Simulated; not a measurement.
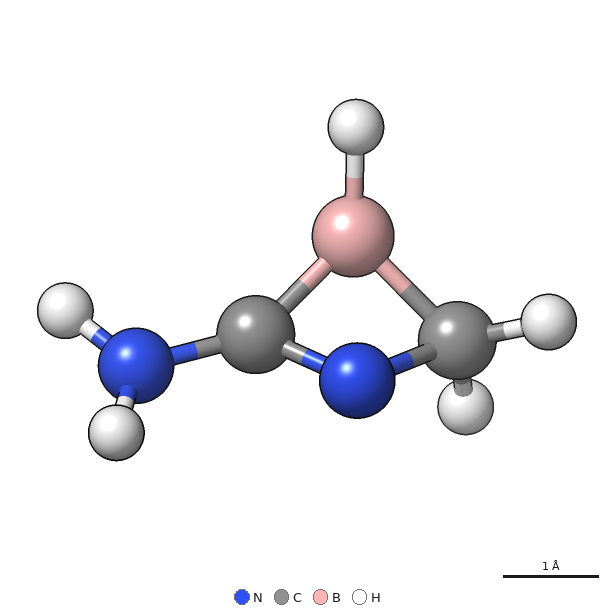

Starting geometry of the run.

Input file:

```yaml
crystal:
  periodic: [false, false, false]
  atoms:
    - {symbol: N, position_ang: [0.384095, -1.556978, -1.054450]}
    - {symbol: C, position_ang: [0.194038, -0.472869, -0.312104]}
    - {symbol: N, position_ang: [-0.960415, -0.029884, 0.153471]}
    - {symbol: C, position_ang: [-0.464045, 0.911928, 1.209684]}
    - {symbol: B, position_ang: [0.561541, 0.947807, 0.039622]}
    - {symbol: H, position_ang: [-0.399385, -2.145750, -1.287811]}
    - {symbol: H, position_ang: [1.244230, -1.682288, -1.553561]}
    - {symbol: H, position_ang: [-1.129440, 1.758376, 1.374910]}
    - {symbol: H, position_ang: [-0.232890, 0.394346, 2.136596]}
    - {symbol: H, position_ang: [0.885471, 1.824009, -0.703357]}
basis:
  gaussian: {orbitals: "6-31G*"}
hamiltonian: {xc: {name: PBE}}
md: {timestep: 2 fs, n_steps: 20, ensemble: nvt_langevin, temperature: 500, initial_velocities: maxwell_boltzmann, friction: 0.01, seed: 734}
```

It was started with:

```sh
dft run in.yaml --threads 2 --pin off --events-out ev --progress --plain --max-ram 4352MiB
```

What the program printed (its end):

```
mean field -5802.42702740 eV, -213.2352602308 hartree, gradient 2.1e-5 eV, S^2 0.000000; 1 other end points of the search recorded, 0 dependent functions left out
the calculation of the forces begins
reference -5802.42705199 eV, -213.2352611342 hartree; 18, 18 occupied and 67, 67 virtual orbitals, 1047 factors
md step    20: t =    40.00 fs  T =   294.7 K  F+E_penalty+E_count = -5802.42702740 eV  E_kin = 0.380965 eV  (51 SCF iters)
Total energy: -5802.42705199 eV, -213.2352611342 hartree
Atom 0 at     0.124289    -1.475193    -1.161824 Å, force    -1.018294    -1.231518    -0.646652 eV/Å
Atom 1 at     0.139974    -0.434507    -0.339302 Å, force    -0.030366    -0.423515    -0.062652 eV/Å
Atom 2 at    -0.942950     0.051473     0.281910 Å, force    -0.668095    -0.084518     0.471505 eV/Å
Atom 3 at    -0.267037     0.832068     1.368735 Å, force     2.588722    -3.035683    -0.996969 eV/Å
Atom 4 at     0.610430     0.906307     0.083472 Å, force     0.759332     1.269982    -0.837340 eV/Å
Atom 5 at    -0.818404    -1.963204    -1.252292 Å, force     1.471597     0.628207    -0.227738 eV/Å
Atom 6 at     0.816622    -1.540346    -1.919627 Å, force    -0.425624    -0.147478     0.342529 eV/Å
Atom 7 at    -0.785930     1.606155     1.742323 Å, force    -2.199190     3.150447     1.364807 eV/Å
Atom 8 at     0.196880     0.206804     2.141625 Å, force    -0.389076    -0.126716     0.234429 eV/Å
Atom 9 at     0.903091     1.782144    -0.712551 Å, force    -0.089007     0.000794     0.358082 eV/Å
Dipole moment:     0.124333    -0.460549    -0.329901 e Å
```

Self-consistency was reached.

Timing: the calculation behind this (10 atoms in its input) took 31 s (wall time) on 2 threads of Arm Neoverse V1. The host was shared with other jobs. The program was a development build.
